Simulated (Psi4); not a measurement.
**Geometry relaxation of CuCl**

CuCl, SMILES [Cl][Cu], computed with SVWN-RPA/aug-cc-pVDZ, RKS (Psi4 1.11).

The geometry comes from this level: PBE0-D4/def2-TZVP.

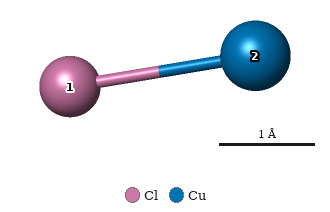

Figure 1. The structure as given in the input (ball-and-stick view, seen at a tilt; atoms are numbered from 1 in the order of the input). Sticks mark near contacts. Bond lengths as drawn: Cl–Cu 2.08 Å.

Input file (run_ase.py):
```python
import numpy as np
from ase.calculators.psi4 import Psi4
from ase import Atoms
from ase.optimize import LBFGS

a = Atoms(['Cl', 'Cu'], positions=[
    [0.898300, -0.345200, 0.446400],
    [-0.868800, 0.285000, -0.442400],
])
calc = Psi4(atoms=a, method='svwn', basis='aug-cc-pVDZ', memory='1600MB', num_threads=1, charge=0, multiplicity=1, label='calc')
a.calc = calc

opt = LBFGS(a)
done = opt.run(fmax=0.01, steps=40)
print('converged:', done)
for s, p in zip(a.symbols, a.positions):
    print(f'{s:2s} {p[0]:12.6f} {p[1]:12.6f} {p[2]:12.6f}')
```

Launched with:
```bash
python run_ase.py
```

Log:
```
gradient() will perform analytic gradient computation.

   => Loading Basis Set <=

    Name: AUG-CC-PVDZ
    Role: ORBITAL
    Keyword: BASIS

         ---------------------------------------------------------
                                   SCF
                              RKS Reference
                        1 Threads,   1525 MiB Core
         ---------------------------------------------------------

  ==> Geometry <==

    Molecular point group: c1
    Full point group: C_inf_v

    Geometry (in Angstrom), charge = 0, multiplicity = 1:

       Center              X                  Y                   Z               Mass
    ------------   -----------------  -----------------  -----------------  -----------------
         CL           1.108687279288    -0.395390596611     0.557637515546    34.968852682000
         CU          -0.616077704999     0.219711487530    -0.309869200465    62.929597720000

  Running in c1 symmetry.

  Rotational constants: A = ************  B =      0.18266  C =      0.18266 [cm^-1]
  Rotational constants: A = ************  B =   5476.03233  C =   5476.03233 [MHz]
  Nuclear repulsion =  128.751623735815059

  Charge       = 0
  Multiplicity = 1
  Electrons    = 46
  Nalpha       = 23
  Nbeta        = 23

  ==> Algorithm <==

  SCF Algorithm Type is DF.
  DIIS enabled.
  MOM disabled.
  Fractional occupation disabled.
  Guess Type is SAD.
  Energy threshold   = 1.00e-08
  Density threshold  = 1.00e-08
  Integral threshold = 1.00e-12

  ==> Primary Basis <==

  Basis Set: AUG-CC-PVDZ
    Blend: AUG-CC-PVDZ
    Number of shells: 30
    Number of basis functions: 86
    Number of Cartesian functions: 98
    Spherical Harmonics?: true
    Max angular momentum: 3

  ==> DFT Potential <==

   => LibXC <=

    Version 7.1.2

   => Composite Functional: SVWN <=

    Slater exchange
    Vosko, Wilk & Nusair (VWN5_RPA)

    Deriv               =              1
    GGA                 =          FALSE
    Meta                =          FALSE

    Exchange Hybrid     =          FALSE
    MP2 Hybrid          =          FALSE

   => Exchange Functionals <=

    1.0000         XC_LDA_X

   => Correlation Functionals <=

    1.0000   XC_LDA_C_VWN_RPA

   => LibXC Density Thresholds  <==

    XC_LDA_C_VWN_RPA:  1.00E-15
    XC_LDA_X:  1.00E-15

   => Molecular Quadrature <=

    Radial Scheme          =       TREUTLER
    Pruning Scheme         =           NONE
    Nuclear Scheme         =       TREUTLER

    Blocking Scheme        =         OCTREE
    BS radius alpha        =              1
    Pruning alpha          =              1
    Radial Points          =             75
    Spherical Points       =            302
    Total Points           =          44703
    Total Blocks           =            434
    Max Points             =            255
    Max Functions          =             86
    Weights Tolerance      =       1.00E-15

   => Loading Basis Set <=

    Name: (AUG-CC-PVDZ AUX)
    Role: JKFIT
    Keyword: DF_BASIS_SCF

  ==> Integral Setup <==

  DFHelper Memory: AOs need 0.025 GiB; user supplied 1.092 GiB.
  SCF_SUBTYPE=INCORE selected. In-core MEM_DF algorithm will be used.
  Using in-core AOs.

  ==> MemDFJK: Density-Fitted J/K Matrices <==

    J tasked:                   Yes
    K tasked:                    No
    wK tasked:                   No
    Memory [MiB]:              1118
    Algorithm:                 Core
    Schwarz Cutoff:           1E-12
    Mask sparsity (%):       0.0000
    Fitting Condition:        1E-10

   => Auxiliary Basis Set <=

  Basis Set: (AUG-CC-PVDZ AUX)
    Blend: AUG-CC-PVDZ-JKFIT + DEF2-UNIVERSAL-JKFIT
    Number of shells: 98
    Number of basis functions: 392
    Number of Cartesian functions: 527
    Spherical Harmonics?: true
    Max angular momentum: 6

  Cached 100.0% of DFT collocation blocks in 0.025 [GiB].

  Minimum eigenvalue in the overlap matrix is 8.4792035592E-04.
  Reciprocal condition number of the overlap matrix is 1.7881707908E-04.
    Using symmetric orthogonalization.

  ==> Pre-Iterations <==

  SCF Guess: Superposition of Atomic Densities via on-the-fly atomic UHF (no occupation information).

   -------------------------
    Irrep   Nso     Nmo
   -------------------------
     A         86      86
   -------------------------
    Total      86      86
   -------------------------

  ==> Iterations <==

                           Total Energy        Delta E     RMS |[F,P]|

   @DF-RKS iter SAD: -2095.42913634156412   -2.09543e+03   0.00000e+00
   @DF-RKS iter   1: -2093.68396001666815    1.74518e+00   5.13612e-02 DIIS/ADIIS
   @DF-RKS iter   2: -2046.20165799410211    4.74823e+01   1.14862e-01 ADIIS
   @DF-RKS iter   3: -2092.37871309589082   -4.61771e+01   6.16206e-02 DIIS/ADIIS
   @DF-RKS iter   4: -2097.39544375749074   -5.01673e+00   7.53409e-03 DIIS/ADIIS
   @DF-RKS iter   5: -2097.16291620052516    2.32528e-01   9.51644e-03 DIIS/ADIIS
   @DF-RKS iter   6: -2097.48616968127635   -3.23253e-01   4.46380e-03 DIIS/ADIIS
   @DF-RKS iter   7: -2097.51931985209649   -3.31502e-02   3.11366e-04 DIIS/ADIIS
   @DF-RKS iter   8: -2097.51953071693924   -2.10865e-04   1.78216e-04 DIIS/ADIIS
   @DF-RKS iter   9: -2097.51957663287612   -4.59159e-05   9.15807e-05 DIIS
   @DF-RKS iter  10: -2097.51958912131931   -1.24884e-05   8.16149e-06 DIIS
   @DF-RKS iter  11: -2097.51958927546184   -1.54143e-07   2.45268e-06 DIIS
   @DF-RKS iter  12: -2097.51958928558497   -1.01231e-08   1.53771e-07 DIIS
   @DF-RKS iter  13: -2097.51958928569866   -1.13687e-10   3.35708e-08 DIIS
   @DF-RKS iter  14: -2097.51958928570366   -5.00222e-12   3.01061e-09 DIIS
  Energy and wave function converged.

  ==> Post-Iterations <==

   Electrons on quadrature grid:
      Ntotal   =   46.0000018960 ; deviation = 1.896e-06

    Orbital Energies [Eh]
    ---------------------

    Doubly Occupied:

       1A   -320.876247     2A   -100.304216     3A    -38.240605
       4A    -33.585754     5A    -33.583324     6A    -33.583324
       7A     -9.129820     8A     -6.987365     9A     -6.980538
      10A     -6.980538    11A     -4.129368    12A     -2.686613
      13A     -2.677239    14A     -2.677239    15A     -0.727029
      16A     -0.360677    17A     -0.310447    18A     -0.310447
      19A     -0.266517    20A     -0.266515    21A     -0.256837
      22A     -0.246712    23A     -0.246712

    Virtual:

      24A     -0.168446    25A     -0.041640    26A     -0.041640
      27A     -0.003196    28A      0.005085    29A      0.028289
      30A      0.028289    31A      0.061603    32A      0.084048
      33A      0.094171    34A      0.094171    35A      0.099220
      36A      0.099220    37A      0.114542    38A      0.148399
      39A      0.148399    40A      0.159143    41A      0.197940
      42A      0.197940    43A      0.234992    44A      0.303466
      45A      0.317279    46A      0.317279    47A      0.391267
      48A      0.391267    49A      0.454329    50A      0.523716
      51A      0.523717    52A      0.603933    53A      0.603933
      54A      0.695807    55A      0.721619    56A      0.721619
      57A      0.882748    58A      1.076757    59A      1.098737
      60A      1.098745    61A      1.134479    62A      1.134479
      63A      1.166179    64A      1.302634    65A      1.302634
      66A      1.358165    67A      1.358165    68A      1.374724
      69A      1.374725    70A      1.441356    71A      1.553533
      72A      1.553533    73A      1.559817    74A      2.133233
      75A      2.736992    76A      2.737004    77A      2.796919
      78A      2.796919    79A      2.866822    80A      5.603144
      81A      5.603144    82A      5.615046    83A      5.615093
      84A      5.722360    85A      5.722360    86A      5.939348

    Final Occupation by Irrep:
              A
    DOCC [    23 ]
    NA   [    23 ]
    NB   [    23 ]

  @DF-RKS Final Energy: -2097.51958928570366

   => Energetics <=

    Nuclear Repulsion Energy =            128.7516237358150590
    One-Electron Energy =               -3179.0851088793442614
    Two-Electron Energy =                1044.9582883983325701
    DFT Exchange-Correlation Energy =     -92.1443925405067716
    Empirical Dispersion Energy =           0.0000000000000000
    VV10 Nonlocal Energy =                  0.0000000000000000
    Total Energy =                      -2097.5195892857036597

Computation Completed

Properties will be evaluated at   0.000000,   0.000000,   0.000000 [a0]

Properties computed using the SCF density matrix

 Multipole Moments:

 ------------------------------------------------------------------------------------
     Multipole            Electronic (a.u.)      Nuclear  (a.u.)        Total (a.u.)
 ------------------------------------------------------------------------------------

 L = 1.  Multiply by 2.5417464519 to convert [e a0] to [Debye]
 Dipole X            :         -3.2659254            1.8546345           -1.4112910
 Dipole Y            :          1.1647254           -0.6614174            0.5033080
 Dipole Z            :         -1.6426657            0.9328273           -0.7098384
 Magnitude           :                                                    1.6579902

 ------------------------------------------------------------------------------------

	total time  =          6 seconds =       0.10 minutes

         ------------------------------------------------------------
                                   SCF GRAD
         ------------------------------------------------------------

  ==> Geometry <==

    Molecular point group: c1
    Full point group: C_inf_v

    Geometry (in Angstrom), charge = 0, multiplicity = 1:

       Center              X                  Y                   Z               Mass
    ------------   -----------------  -----------------  -----------------  -----------------
         CL           1.108687279288    -0.395390596611     0.557637515546    34.968852682000
         CU          -0.616077704999     0.219711487530    -0.309869200465    62.929597720000

  Nuclear repulsion =  128.751623735815059

  ==> Basis Set <==

  Basis Set: AUG-CC-PVDZ
    Blend: AUG-CC-PVDZ
    Number of shells: 30
    Number of basis functions: 86
    Number of Cartesian functions: 98
    Spherical Harmonics?: true
    Max angular momentum: 3

  ==> DFJKGrad: Density-Fitted SCF Gradients <==

    Gradient:                    1
    J tasked:                  Yes
    K tasked:                   No
    wK tasked:                  No
    Integrals threads:           1
    Memory [MiB]:             1144
    Schwarz Cutoff:          1E-12
    Fitting Condition:       1E-10

   => Auxiliary Basis Set <=

  Basis Set: (AUG-CC-PVDZ AUX)
    Blend: AUG-CC-PVDZ-JKFIT + DEF2-UNIVERSAL-JKFIT
    Number of shells: 98
    Number of basis functions: 392
    Number of Cartesian functions: 527
    Spherical Harmonics?: true
    Max angular momentum: 6

  ==> DFT Potential <==

   => LibXC <=

    Version 7.1.2

   => Composite Functional: SVWN <=

    Slater exchange
    Vosko, Wilk & Nusair (VWN5_RPA)

    Deriv               =              1
    GGA                 =          FALSE
    Meta                =          FALSE

    Exchange Hybrid     =          FALSE
    MP2 Hybrid          =          FALSE

   => Exchange Functionals <=

    1.0000         XC_LDA_X

   => Correlation Functionals <=

    1.0000   XC_LDA_C_VWN_RPA

   => LibXC Density Thresholds  <==

    XC_LDA_C_VWN_RPA:  1.00E-15
    XC_LDA_X:  1.00E-15

   => Molecular Quadrature <=

    Radial Scheme          =       TREUTLER
    Pruning Scheme         =           NONE
    Nuclear Scheme         =       TREUTLER

    Blocking Scheme        =         OCTREE
    BS radius alpha        =              1
    Pruning alpha          =              1
    Radial Points          =             75
    Spherical Points       =            302
    Total Points           =          44703
    Total Blocks           =            434
    Max Points             =            255
    Max Functions          =             86
    Weights Tolerance      =       1.00E-15

  -Total Gradient:
     Atom            X                  Y                   Z
    ------   -----------------  -----------------  -----------------
       1        0.000039853150    -0.000014212795     0.000020044917
       2       -0.000116337039     0.000041489201    -0.000058514084

	total time  =          3 seconds =       0.05 minutes
```

Standard output:
```
Step     Time          Energy          fmax
LBFGS:    0 01:03:51   -57076.396570        0.717260
LBFGS:    1 01:04:01   -57076.408474        0.446690
LBFGS:    2 01:04:11   -57076.415119        0.066462
LBFGS:    3 01:04:20   -57076.415238        0.007028
converged: True
Cl     0.877250    -0.337693     0.435812
Cu    -0.847515     0.277409    -0.431694
```

Trajectory as extended XYZ (Å, eV, eV/Å), 4 frames, from step=0 to step=3:
```
2
Properties=species:S:1:pos:R:3:forces:R:3 step=0 energy=-57076.39704
Cl    0.8983   -0.3452    0.4464   -0.6070   0.2165  -0.3053
Cu   -0.8688    0.2850   -0.4424    0.6105  -0.2177   0.3071
2
Properties=species:S:1:pos:R:3:forces:R:3 step=1 energy=-57076.40894
Cl    0.8871   -0.3412    0.4408   -0.3763   0.1342  -0.1893
Cu   -0.8626    0.2828   -0.4393    0.3802  -0.1356   0.1912
2
Properties=species:S:1:pos:R:3:forces:R:3 step=2 energy=-57076.41558
Cl    0.8688   -0.3347    0.4315    0.0566  -0.0202   0.0284
Cu   -0.8524    0.2791   -0.4341   -0.0527   0.0188  -0.0265
2
Properties=species:S:1:pos:R:3:forces:R:3 step=3 energy=-57076.41570
Cl    0.8711   -0.3355    0.4327   -0.0021   0.0007  -0.0010
Cu   -0.8537    0.2796   -0.4348    0.0060  -0.0021   0.0030
```

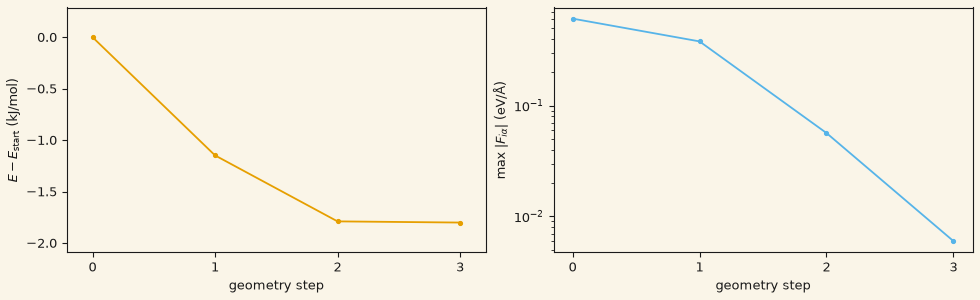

Figure 2. Progress of the relaxation, step by step (steps are counted from 0).

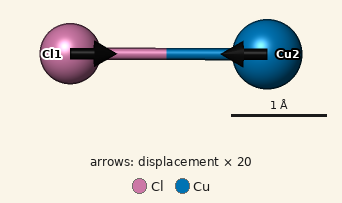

Figure 3. The starting structure with the displacements as black arrows, magnified 20 times (ball-and-stick view, seen on its broad side). The two geometries are laid on each other by the best rigid fit. The largest moves after the best rigid fit, 0.025 Å, are those of Cl1 and Cu2. By element the largest moves are Cl 0.025 Å, Cu 0.025 Å. Among the contacts that change: Cl1–Cu2 2.076 → 2.026 Å. After 3 geometry steps the energy has fallen by 1.80 kJ/mol. The largest force component goes from 0.61 to 0.006 eV/Å. (Atoms are counted from 1 in the order of the input.)

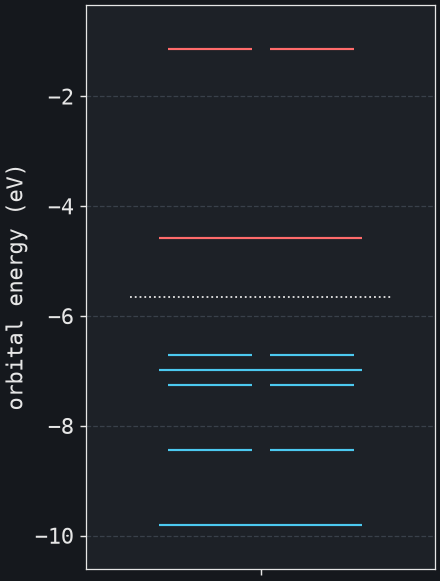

Figure 4. Orbital energies near the frontier; the dotted line parts filled from empty levels, and levels within 0.02 eV of each other stand side by side. Highest filled −6.71 eV, lowest empty −4.58 eV, 2.13 eV apart.

Key numbers:

```json
{"quantity": "outcome", "value": "converged"}
{"quantity": "total energy", "value": "−2097.519589 hartree"}
{"quantity": "basis functions", "value": "86"}
{"quantity": "HOMO", "value": "−6.71 eV"}
{"quantity": "LUMO", "value": "−4.58 eV"}
{"quantity": "dipole moment", "value": "4.21 D"}
{"quantity": "hardware", "value": "1 thread of Intel Xeon (Granite Rapids), 64 GiB of memory available, shared host"}
{"quantity": "wall time", "value": "41 s"}
{"quantity": "peak memory", "value": "0.85 GiB"}
```
